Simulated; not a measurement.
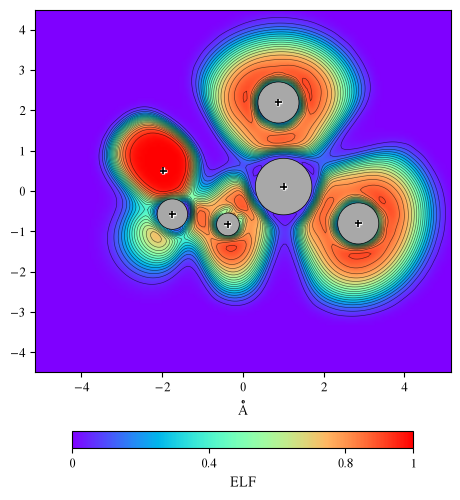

The electron localisation function on a plane through atoms (crosses mark nuclei in the plane; grey discs cover the cores).

These are results of an electronic-structure code, RKS PBE0-D4/def2-TZVPP, not measurements.

Candidates:
A. CH₃AlCl₂O···H₂
B. H₆OSSn
C. C₂H₇AlClN

Which system is this?

Candidate A: CH₃AlCl₂O···H₂ on the plane of atoms O6, C7 and H10, which holds Al, Cl, O, C and H. C–O (1.40 Å): the ELF peaks at about 0.85 between the atoms (a polar covalent bond). Al–O (1.67 Å): the ELF peaks at about 0.85 in the valence shell of O, 0.6 Å from its nucleus, and is about 0.40 at the midpoint.

Timing: 3 timed runs behind this (PBE0-D4/def2-TZVPP; inputs of 9 to 12 atoms) took 1.9 to 2.5 s of wall time each, on 4 to 8 threads of Arm Neoverse V1. The hosts were shared with other jobs. The program was a development build.
